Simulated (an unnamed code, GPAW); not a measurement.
## CN in line between two Ir chains: current against bias, fitted and tested on a withheld row

System: CN in line between two Ir chains, 16 Ir, 1 C and 1 N in the cell. Cell as run: a = 9.000, b = 9.000, c = 39.173 Å, angles 90.0, 90.0, 90.0°, 18 atoms.

Method: unnamed-code plane waves; relaxation of the junction with the lead ends held; GPAW LCAO, PAW setups; Landauer transmission from Green's functions with principal layers (ASE), zero bias (GPAW 26.7.0). Settings shared by all rows: DZP basis, PBE, grid spacing 0.18 Å, smearing width 0.1 eV, energies (-2, 2, 0.025) eV, broadening 0.0001 eV, 1×1×2 SCF mesh, 10 k-points along the leads, period 11.5 Å, temperature 300 K. The run had no spin polarisation, so a magnetic state, which chains and small molecules with open shells often have, wasn't tested. Spin-orbit coupling is left out, which matters for the heavy atoms here. The currents use the zero-bias T(E) throughout, which holds only while the bias is small against the distance to the nearest feature.

Current through one cell, from the zero-bias transmission. not self-consistent under bias; the bias window is split evenly.

Results; the value marked ? is withheld:

```csv
bias (V),current (μA)
0.1,11.2
0.2,23.0
0.5,58.5
1,?
1.5,136.7
2,154.5
```

Fit the rows given and predict the current at bias = 1 V.

**Law.** With a transmission fixed at zero bias and a window split evenly, the current is odd in the bias: the first term is the conductance and the next ones follow the change of the transmission across the window. In symbols, I = c1 V + c3 V³ + c5 V⁵, with current in μA.

**Fit.** Least squares on 5 rows gives c1 = 119.643, c3 = -15.308 and c5 = 1.1772.

```csv
bias (V),computed,fit,computed − fit
0.1,11.2,11.95,-0.75
0.2,23.0,23.81,-0.81
0.5,58.5,57.94,0.56
1.5,136.7,136.74,-0.04
2,154.5,154.49,0.01
```

In this fit the linear term is a conductance of 1.54 G₀ (G₀ = 77.48 μS).

**Prediction.** At bias = 1 V the law predicts 105.51 μA. The computed value is 104.0 μA, 1.51 below the prediction (1.4 % of it). The row lies between fitted rows, so this is an interpolation. The miss is 2.7 times the rms residual of the fit, 0.55.

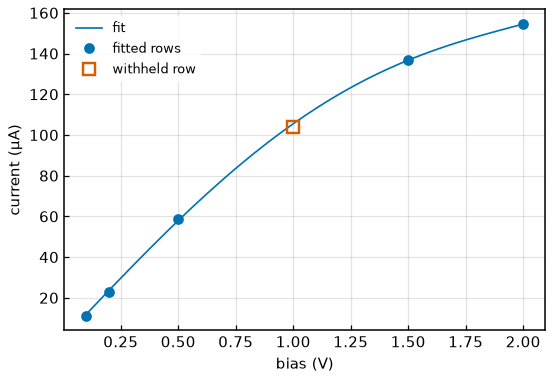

The rows, the fitted law and the withheld row.

Cost of the run (GPAW, transmission, PBE, LCAO, Ir16CN, 18 atoms, k-mesh 1×1×2, basis dzp, transverse mesh 1×1): 6.9 min of wall time on 1 thread of Arm Neoverse V1, shared host.

[Logs are printed without paths, hosts, clocks, repeated set-up lines and the standing remarks that a program may print on its own settings, such as how far it seeks lower states.]

[Hosts, paths, dates, database ids (printed as entryN), source tags and the programs' standing remarks are cut or masked in the printed files.]
